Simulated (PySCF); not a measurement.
C₆H₉FOSi

```xyz
18

C    -1.8067   -0.8230   -1.8077
C    -1.0016   -0.2283   -0.9423
C    -0.9955   -0.5231    0.4981
C    -0.4930    0.4864    1.4524
C    -0.6090    1.6936    1.9426
C     0.3074   -0.7279    1.2943
O     1.5627   -0.7296    0.7418
Si    2.3425    0.0469   -0.4283
F     3.8581   -0.2796   -0.0377
H    -1.7896   -0.5831   -2.8562
H    -2.5170   -1.5717   -1.4980
H    -0.3026    0.5280   -1.2721
H    -1.8156   -1.1577    0.8186
H    -1.4454    2.3267    1.6917
H     0.1176    2.0949    2.6308
H     0.2559   -1.4815    2.0767
H     2.1211   -0.5588   -1.7310
H     2.2017    1.4941   -0.3796
```

Geometry: GFN2-xTB.

Method: PBE0/pcSseg-1, SCF density, gas phase, non-relativistic (PySCF 2.14.0).

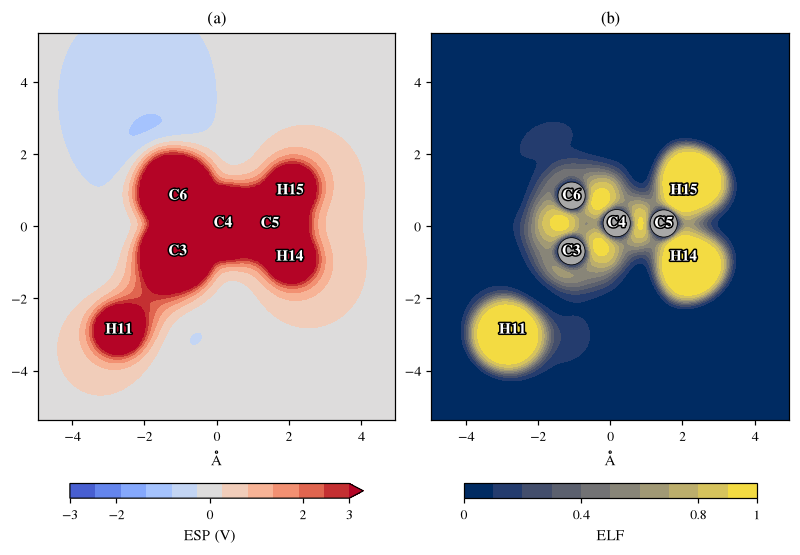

Figure 1. (a) molecular electrostatic potential; (b) electron localisation function on the plane of atoms C4, C3 and C6. Grey discs cover the atomic cores in the ELF map.

Q: What does the map show?

A: The plane passes through C and H nuclei.
C–C (1.31 Å): the ELF peaks at about 0.90 between the atoms (a short, multiple covalent bond).
C–H (1.08 Å): the ELF climbs to about 1 towards the hydrogen, as it does in any bond to H: a covalent bond by its length.
C–C (1.46 Å): the ELF peaks at about 0.90 between the atoms: localised, covalent bonding.
In this plane, outside the dense part of the molecule, the potential is most negative (−0.9 V) near O7, which lies off the plane.

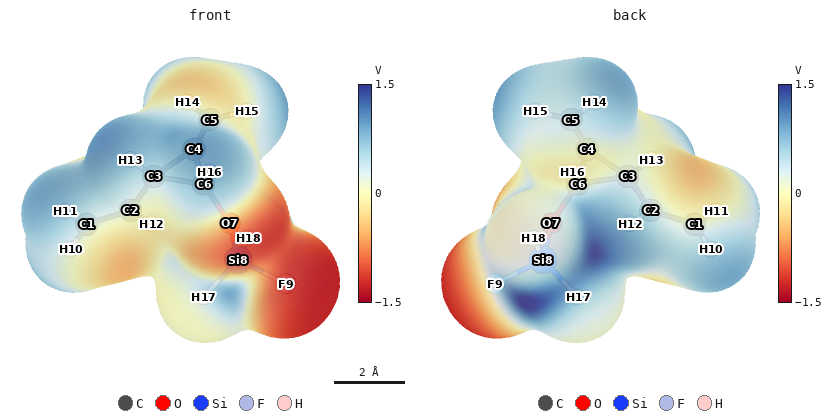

Figure 2. The molecular electrostatic potential painted on the density surface at 0.002 e/bohr³, seen from the front and from behind; the colour scale runs from red (negative) to blue (positive).

Q: Which sites attract a positive test charge, and which a negative one?

A: A positive charge is drawn to the negative regions and a negative charge to the positive ones. The most negative region (about −1.3 V) lies over F9, the most positive (about +1.4 V) over Si8.

Q: What dipole moment does the calculation give?

A: Its dipole moment is 2.83 D.

Timing: the PBE0/pcSseg-1 NMR shielding run behind this (18 atoms in its input) took 81 s of wall time on one thread of Arm Neoverse N1, with a peak memory of 0.93 GiB. The host was shared with other jobs, which can slow a run.
